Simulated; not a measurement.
## Single-point calculation of AlGaN₂

The run: single-point calculation of AlGaN₂ (P4/mmm, 4 atoms in the cell). Method and program: DFT PBE, scalar-relativistic, plane waves, PAW, spin-polarised.

The structure was made by swapping elements on the sites of another compound; it need not be a known phase. It belongs to a series of runs on one base structure; here: ZnCu2Ni type (P4/mmm, No. 123). Figures and captions count atoms from 1; the log counts them from 0 in places.

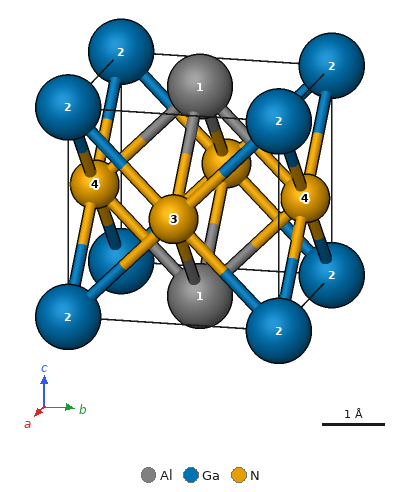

Fig. 1: The structure (ball-and-stick view of the cell of the calculation, seen slightly off an axis; atoms are numbered from 1 in the order of the input).

The input:
```yaml
crystal:
  lattice:
    - [3.5066296941, 0.0, 0.0]
    - [0.0, 3.5066296941, 0.0]
    - [0.0, 0.0, 3.5066296941]
  atoms:
    - { symbol: Al, position: [0.5, 0.5, 0.0] }
    - { symbol: Ga, position: [0.0, 0.0, 0.0] }
    - { symbol: "N", position: [0.0, 0.5, 0.5], spin: 1.0 }
    - { symbol: "N", position: [0.5, 0.0, 0.5], spin: 1.0 }
basis:
  ecutwfc: 420
kpoints:
  mp_grid: { grid: [6, 6, 6] }
hamiltonian:
  xc: pbe
scf:
  occupations: { method: gaussian, width: 0.1 }
  lower_state_search: "off"
output:
  forces: true
  stress: true
  eigenvalues: true
  populations: true
magnetization:
  spin_polarized: true
```

Run on 1 thread of AMD EPYC (Zen 5), 32 GiB of memory available, shared host.

Run as:
```bash
dft run input.yaml --threads 1 --pin off --max-ram 2560MiB --backend cpu --events-out ev --progress --plain --runs-dir out
```

Output:
```
Engine: dft, x86_64-unknown-linux-gnu
Pseudopotentials: kind: paw
Pseudopotential: Al, paw, valence charge 3, recommended cutoff 420 eV (normal), Al.paw
Pseudopotential: Ga, paw, valence charge 13, recommended cutoff 420 eV (normal), Ga.paw
Pseudopotential: N, paw, valence charge 5, recommended cutoff 420 eV (normal), N.paw
Functional definition: PBE
  parameter kappa = 0.804
  parameter beta = 0.06672455060314922
  exchange = pbe_x(kappa = kappa, mu = beta*pi^2/3)
  correlation = pbe_c(beta = beta)
Crystal: 4 atoms, lattice volume = 43.119 Å³
Basis set: ecut = 420 eV, 847 PW (Γ), exchange–correlation on 48×48×48 points (8 copies of the dense FFT grid, shifted against one another)
Bands: 18, of which v1, the nominal top of the filled ones, is band 13 counted from 1 (12 counted from 0)
Symmetry: 16 space group operations
Space group: P4/mmm (ITA 123), of the structure as read, at distance tolerance 3.5e-5 Å
Magnetic group: BNS 123.339 (UNI 999), of the structure as read, at distance tolerance 3.5e-5 Å
k-points: 40 of 216
Non-local potential: Al, projectors of the file, l = 0: 2, l = 1: 2, l = 2: 1
Non-local potential: Ga, projectors of the file, l = 0: 2, l = 1: 2, l = 2: 3, l = 3: 1
Non-local potential: N, projectors of the file, l = 0: 2, l = 1: 2, l = 2: 1
PAW form: soft (Blöchl's): semilocal exchange-correlation on the pseudo side does not see the compensation charge
PAW one-centre angular grid: Al, 110 points (default); XC on 64 Gauss nodes
PAW one-centre angular grid: Ga, 590 points (default); XC on 64 Gauss nodes
PAW one-centre angular grid: N, 110 points (default); XC on 64 Gauss nodes
Initial density: superposition of atomic densities (chi_scale 0.1, normalization cell, long waves kept (reshape's long-wave potential 0.02 eV rms))
Starting moments: Σ|m| = 2 μB on 2 of 4 sites
Initial wavefunctions: pseudopotential atomic-orbital guess
Functional: x = pbe(κ = 0.804, μ = 0.2195149727645171), c = pbe(β = 0.06672455060314922)
SCF iter   1: F=—  HF=-5082.501177 eV  |F-HF|=—  |Δ(HF+E_count)|=         —  Δρ=3.76e-2 (↑3.76e-2 ↓2.87e-2)  dr2=9.20e-1  dr2_m=2.03e-1  M=0.947 μB ∫|m|=1.093 μB  β_m=0.30  ethr=3.10e-3  ⟨swp⟩=5.4  Hψ=6835  notcnv=0
preconditioner: auto → none  [metal: Δε(μ)=0.032 eV  Ē_g=14.088 eV  σ=0.100 eV  W_gap=0.18  n_scr=6 (ndim 8)  ℏωp=28.8 eV  f_vac=0.000  D(μ)=1.84/eV (n_scr^D=18)  sad-step TF]
SCF iter   2: F=—  HF=-5082.425651 eV  |F-HF|=—  |Δ(HF+E_count)|=   7.55e-2  Δρ=2.59e-2 (↑2.59e-2 ↓2.20e-2)  dr2=4.36e-1  dr2_m=1.27e-1  M=0.890 μB ∫|m|=1.010 μB  β_m=0.30  ethr=3.10e-3  ⟨swp⟩=2.0  Hψ=2353  notcnv=0  defer=38
SCF iter   3: F=—  HF=-5082.326520 eV  |F-HF|=—  |Δ(HF+E_count)|=   9.91e-2  Δρ=1.69e-2 (↑1.69e-2 ↓1.54e-2)  dr2=4.69e-2  dr2_m=9.62e-2  M=0.787 μB ∫|m|=0.900 μB  β_m=0.30  ethr=1.68e-3  ⟨swp⟩=3.0  Hψ=2675  notcnv=0  defer=43
SCF iter   4: F=—  HF=-5082.335619 eV  |F-HF|=—  |Δ(HF+E_count)|=   9.10e-3  Δρ=1.39e-2 (↑1.39e-2 ↓1.39e-2)  dr2=2.90e-3  dr2_m=7.53e-2  M=0.697 μB ∫|m|=0.802 μB  β_m=0.30  ethr=1.80e-4  ⟨swp⟩=2.0  Hψ=2797  notcnv=0  defer=43
SCF iter   5: F=—  HF=-5082.361538 eV  |F-HF|=—  |Δ(HF+E_count)|=   2.59e-2  Δρ=1.23e-2 (↑1.22e-2 ↓1.23e-2)  dr2=3.74e-4  dr2_m=5.87e-2  M=0.622 μB ∫|m|=0.721 μB  β_m=0.30  ethr=1.12e-5  ⟨swp⟩=2.0  Hψ=2506  notcnv=0  defer=42
SCF iter   6: F=—  HF=-5082.381032 eV  |F-HF|=—  |Δ(HF+E_count)|=   1.95e-2  Δρ=1.07e-2 (↑1.07e-2 ↓1.05e-2)  dr2=1.26e-4  dr2_m=4.43e-2  M=0.563 μB ∫|m|=0.656 μB  β_m=0.30  ethr=1.44e-6  ⟨swp⟩=2.0  Hψ=2524  notcnv=0  defer=42
SCF iter   7: F=—  HF=-5082.394571 eV  |F-HF|=—  |Δ(HF+E_count)|=   1.35e-2  Δρ=9.41e-3 (↑9.41e-3 ↓9.03e-3)  dr2=2.28e-4  dr2_m=3.35e-2  M=0.513 μB ∫|m|=0.599 μB  β_m=0.30  ethr=4.83e-7  ⟨swp⟩=2.4  Hψ=2582  notcnv=0  defer=40
SCF iter   8: F=—  HF=-5082.404455 eV  |F-HF|=—  |Δ(HF+E_count)|=   9.88e-3  Δρ=8.03e-3 (↑8.03e-3 ↓8.02e-3)  dr2=8.29e-5  dr2_m=2.54e-2  M=0.470 μB ∫|m|=0.549 μB  β_m=0.30  ethr=4.83e-7  ⟨swp⟩=2.4  Hψ=2560  notcnv=0  defer=40
SCF iter   9: F=—  HF=-5082.411942 eV  |F-HF|=—  |Δ(HF+E_count)|=   7.49e-3  Δρ=7.36e-3 (↑7.36e-3 ↓7.00e-3)  dr2=1.17e-4  dr2_m=2.04e-2  M=0.427 μB ∫|m|=0.500 μB  β_m=0.30  ethr=3.19e-7  ⟨swp⟩=2.3  Hψ=2492  notcnv=0  defer=40
Mixer restart at iter 9: flushing history
spin-set hold released at iteration 9 (site moments contracting): the magnetisation degrees of freedom join the quasi-Newton model from the next iteration; the mixer history was flushed
SCF iter  10: F=—  HF=-5082.417850 eV  |F-HF|=—  |Δ(HF+E_count)|=   5.91e-3  Δρ=6.55e-3 (↑6.55e-3 ↓6.38e-3)  dr2=4.24e-5  dr2_m=1.65e-2  M=0.388 μB ∫|m|=0.455 μB  β_m=0.25  ethr=3.19e-7  ⟨swp⟩=2.3  Hψ=2490  notcnv=0  defer=40
SCF iter  11: F=—  HF=-5082.433356 eV  |F-HF|=—  |Δ(HF+E_count)|=   1.55e-2  Δρ=4.64e-3 (↑4.64e-3 ↓3.87e-3)  dr2=3.87e-4  dr2_m=7.15e-3  M=0.260 μB ∫|m|=0.303 μB  β_m=0.46  ethr=1.63e-7  ⟨swp⟩=3.1  Hψ=3120  notcnv=0  defer=39
SCF iter  12: F=—  HF=-5082.445512 eV  |F-HF|=—  |Δ(HF+E_count)|=   1.22e-2  Δρ=2.01e-3 (↑1.22e-3 ↓2.01e-3)  dr2=2.35e-3  dr2_m=5.71e-4  M=0.034 μB ∫|m|=0.045 μB  β_m=0.54  ethr=1.63e-7  ⟨swp⟩=3.4  Hψ=3626  notcnv=0  defer=38
SCF iter  13: F=—  HF=-5082.445544 eV  |F-HF|=—  |Δ(HF+E_count)|=   3.18e-5  Δρ=9.73e-4 (↑8.10e-4 ↓9.73e-4)  dr2=5.16e-5  dr2_m=2.66e-4  M=0.014 μB ∫|m|=0.021 μB  β_m=0.77  ethr=1.63e-7  ⟨swp⟩=2.5  Hψ=2765  notcnv=0  defer=34
SCF iter  14: F=—  HF=-5082.445907 eV  |F-HF|=—  |Δ(HF+E_count)|=   3.63e-4  Δρ=3.38e-4 (↑3.38e-4 ↓2.11e-4)  dr2=4.20e-5  dr2_m=2.03e-5  M=0.009 μB ∫|m|=0.010 μB  β_m=0.88  ethr=1.63e-7  ⟨swp⟩=2.1  Hψ=2453  notcnv=0  defer=34
SCF iter  15: F=—  HF=-5082.445935 eV  |F-HF|=—  |Δ(HF+E_count)|=   2.88e-5  Δρ=8.34e-5 (↑6.52e-5 ↓8.34e-5)  dr2=3.07e-6  dr2_m=1.46e-6  M=-0.000 μB ∫|m|=0.002 μB  β_m=0.85  ethr=1.62e-7  ⟨swp⟩=2.0  Hψ=2456  notcnv=0  defer=33
SCF iter  16: F=—  HF=-5082.445936 eV  |F-HF|=—  |Δ(HF+E_count)|=   1.07e-6  Δρ=3.90e-5 (↑3.88e-5 ↓3.90e-5)  dr2=1.43e-6  dr2_m=2.14e-7  M=0.000 μB ∫|m|=0.001 μB  β_m=0.68  ethr=1.18e-8  ⟨swp⟩=2.0  Hψ=2454  notcnv=0  defer=32
SCF iter  17: F=—  HF=-5082.445936 eV  |F-HF|=—  |Δ(HF+E_count)|=   8.69e-7  Δρ=1.59e-5 (↑1.59e-5 ↓1.46e-5)  dr2=1.27e-7  dr2_m=6.51e-8  M=0.000 μB ∫|m|=0.000 μB  β_m=0.84  ethr=5.51e-9  ⟨swp⟩=2.0  Hψ=2322  notcnv=0  defer=32
iter 18 did not close the SCF: its close was put off for a magnetic moment that had not settled (scf_convergence_deferred on its scf_iter line)
SCF iter  18: F=-5082.445936 eV  HF=-5082.445936 eV  |F-HF|=2.13e-9  |Δ(HF+E_count)|=   5.75e-8  Δρ=8.41e-6 (↑8.41e-6 ↓4.83e-6)  dr2=1.13e-8  dr2_m=1.52e-8  M=-0.000 μB ∫|m|=0.000 μB  β_m=0.91  ethr=3.85e-10  ⟨swp⟩=6.3  Hψ=5029  notcnv=0
iter 19 did not close the SCF: its close was put off for a magnetic moment that had not settled (scf_convergence_deferred on its scf_iter line)
SCF iter  19: F=-5082.445936 eV  HF=-5082.445936 eV  |F-HF|=1.46e-11  |Δ(HF+E_count)|=   1.83e-8  Δρ=1.26e-6 (↑1.26e-6 ↓8.90e-7)  dr2=4.53e-10  dr2_m=3.50e-10  M=-0.000 μB ∫|m|=0.000 μB  β_m=0.90  ethr=4.33e-11  ⟨swp⟩=1.4  Hψ=4244  notcnv=0
SCF iter  20: F=-5082.445936 eV  HF=-5082.445936 eV  |F-HF|=1.09e-11  |Δ(HF+E_count)|=  2.86e-10  Δρ=2.24e-7 (↑2.24e-7 ↓2.17e-7)  dr2=1.54e-11  dr2_m=1.72e-11  M=0.000 μB ∫|m|=0.000 μB  ethr=1.74e-12  ⟨swp⟩=1.0  Hψ=4149  notcnv=0
WARN: the starting moments were not kept: the SCF closed with an absolute magnetisation of 6.0e-6 μB, where they sum to 2 μB in size (2 sites). That is at most 0.1 of that sum. Measured as dr2_m measures the in/out step, that magnetisation stands 5.6e-12 eV from none, at or under the dr2_threshold of 1.0e-7 eV: it is no larger than a step whose dr2_m would equal this threshold. The system may hold no moment; this SCF shows only that its start led to no more than that. To try another start: raise the starting moments (crystal.atoms[].spin, magnetization.per_species, magnetization.initial_magnetization, or on a non-collinear deck that types none of these the spinor_matrix: blocks that start its atoms; where the total moment is fixed, keep their sum and leave initial_magnetization as it is; typed ones take the place of any that the run laid by itself, positive ones on a crystal's lanthanoids without a Hubbard term where scf.initial_density.shell_occupations: [] is typed) or, if the notice of its spin-set hold's release reads "site moments contracting" or "site moments show no strong build", lengthen the hold (scf.mixing.spin_hold: { on: { confirm: 4 } }). Each may lead to a state that holds a moment. A second SCF, from the converged charge density, with the starting moments and any scf.initial_density.shell_occupations laid on it anew, would have followed, and was not run: the deck does not ask for one (magnetization.retry_lost_moments is false, the default). To let it run, set magnetization.retry_lost_moments: true and run the deck again, where that key's refused combinations let it; where memory then withholds it, that run's warning says so.
SCF 1 converged in 20 iterations: F = -5082.445936 eV  dr2 = 1.54e-11
  greatest PAW one-centre occupation: 0.996 electrons in one spin orbital (limit 2), on the Ga atom at site 1 (counted from 0), in its partial waves of l = 2
```

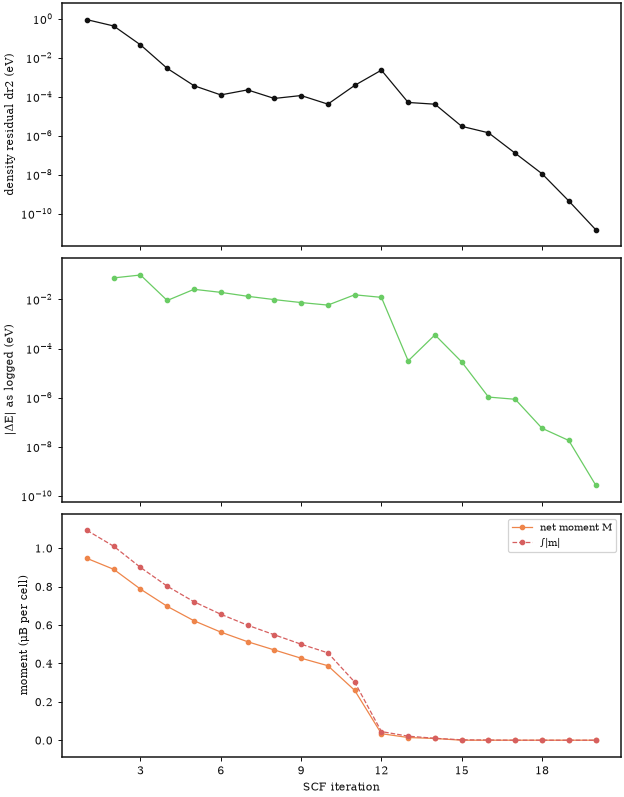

Fig. 2: Convergence of the self-consistent field: density residual dr2, size of the energy change and magnetic moment against the SCF iteration. The residual falls unevenly and jumps up by a factor of two or more 2 times on the way down. The net moment goes from 0.9 to 0.0 μB per cell, and ∫|m| falls to zero.

```
SCF converged after 20 iterations
Magnetization: 0.0000 μB (13.0000 up, 13.0000 down)
Absolute magnetization: 0.0000 μB (∫|ρ↑−ρ↓|, with the PAW one-centre terms)
Spin contamination: 0.0000 ħ² per cell (⟨S²⟩ above its minimum at these occupations)
Per-site moments (μB) at R_I (Å): [(-7.956915770406149e-7, 1.0228191747708903), (9.424360763941136e-7, 1.0228191747708903), (8.934077021676841e-7, 1.0228191747708903), (8.934077020780356e-7, 1.0228191747708903)]
Free energy (F): -5082.445936 eV
Harris-Foulkes:  -5082.445936 eV  (|F-HF|=1.09e-11)
Internal energy: -5082.436318 eV  (E = F + TS)
E sigma→0 (E₀):  -5082.441127 eV
Entropy (-TS):   -0.009618 eV (-2.405 meV/atom)
Fermi energy:    10.615188 eV
--- Per-component energies (eV) ---
  E_band       = 19.842104
  E_kinetic    = 387.286551
  E_local      = -2189.093939  (includes V_loc(G=0)·N_el)
  E_nonlocal   = 527.559284
  E_hartree    = 988.770992
  E_xc         = -227.743059
  E_vxc        = -237.909347  (∫ρ·V_xc dr)
  E_paw        = -2705.167598  (= ΣΔE_a)
  E_vpaw       = -445.542442  (= ΣTr[D̂ρ^β])
  E_aug_tail   = 0.000020  (compensation charges beyond the density's cutoff)
  E_ewald      = -1864.048569
  E_smearing   = -0.009618  (= −TS)
  E_closure    = 0.000000  (closes the sum)
  Σ components = -5082.445936   (vs F -5082.445936, Δ=0.00e0)
--- Forces (eV/Å), atoms counted from 1 ---
  atom   1  Al     0.00000000     0.00000000     0.00000000
  atom   2  Ga    -0.00000000     0.00000000     0.00000000
  atom   3  N      0.00000000     0.00000000     0.00000000
  atom   4  N     -0.00000000     0.00000000     0.00000000
  max |Σ_I F_I| component: 6.56e-30 eV/Å
--- Stress (GPa, compression-positive) ---
       23.760697       0.000000       0.000000
        0.000000      23.760697       0.000000
        0.000000       0.000000     -34.016962
  P = ⅓ Tr σ = 4.5015 GPa (45.015 kbar)
--- Band table (eV; the first three rows and the last of 80) ---
  k-point 0 ↑: bands = ["-6.3056", "-4.7118", "-4.5663", "-4.5197", "-4.4007", "-4.4007", "-1.2357", "5.2548", "5.4632", "5.6027", "5.6027", "9.3819", "10.9592", "10.9592", "12.4974", "14.8494", "14.8494", "17.4840"]
  k-point 1 ↑: bands = ["-6.0985", "-4.6847", "-4.5656", "-4.5099", "-4.4142", "-4.4142", "-1.2212", "2.6131", "5.8354", "5.8354", "8.4050", "8.9383", "11.0151", "11.0151", "12.8198", "13.8283", "13.8283", "18.3456"]
  k-point 2 ↑: bands = ["-5.5899", "-4.6299", "-4.5642", "-4.4922", "-4.4409", "-4.4409", "-1.1904", "0.5199", "6.4040", "6.4040", "8.1929", "11.1320", "11.1320", "11.3338", "12.1583", "12.1583", "13.7885", "17.1310"]
  k-point 39 ↓: bands = ["-4.8334", "-4.8334", "-4.6663", "-4.4356", "-4.3759", "-2.4883", "-2.4883", "4.0330", "4.0330", "4.2150", "4.2408", "6.0955", "8.5236", "11.9150", "11.9298", "15.2957", "15.2957", "20.4309"]
--- Löwdin populations: 4 sites ---
  site symbol       q [e]    m [muB]
     0     Al      2.1528    -0.0000
     1     Ga     12.7175     0.0000
     2      N      5.4837     0.0000
     3      N      5.4837     0.0000
  spilling = 0.006239 (of n_electrons = 26.000000)
```

File populations.tsv:
```
# site	symbol	l	j	q_up	q_dn
# orbitals = lowdin
# n_electrons = 26.000000
# spilling = 0.006239
0	Al	0_3S	-	0.346664	0.346664
0	Al	1_3P	-	0.729727	0.729728
1	Ga	0_4S	-	0.558121	0.558120
1	Ga	1_4P	-	0.810904	0.810904
1	Ga	2_3D	-	4.989745	4.989745
2	N	0_2S	-	0.898323	0.898323
2	N	1_2P	-	1.843546	1.843545
3	N	0_2S	-	0.898323	0.898323
3	N	1_2P	-	1.843546	1.843545
```

Summary:

| quantity | value |
| --- | --- |
| outcome | converged |
| space group (tolerance 0.01 Å) | P4/mmm (123) |
| electrons treated | 26 |
| free energy | −5082.4459 eV |
| Fermi energy | 10.615 eV |
| gap on the k-point mesh | none (metallic) |
| net moment of the cell | 0.00 μB |
| integrated absolute moment | 0.00 μB |
| pressure | 4.50 GPa |
| largest force (length of the vector) | under 0.001 eV/Å |
| wall time | 2.4 s |
| peak memory | 0.4 GiB |

Remarks:

Warnings of the run: some starting moments were not kept.
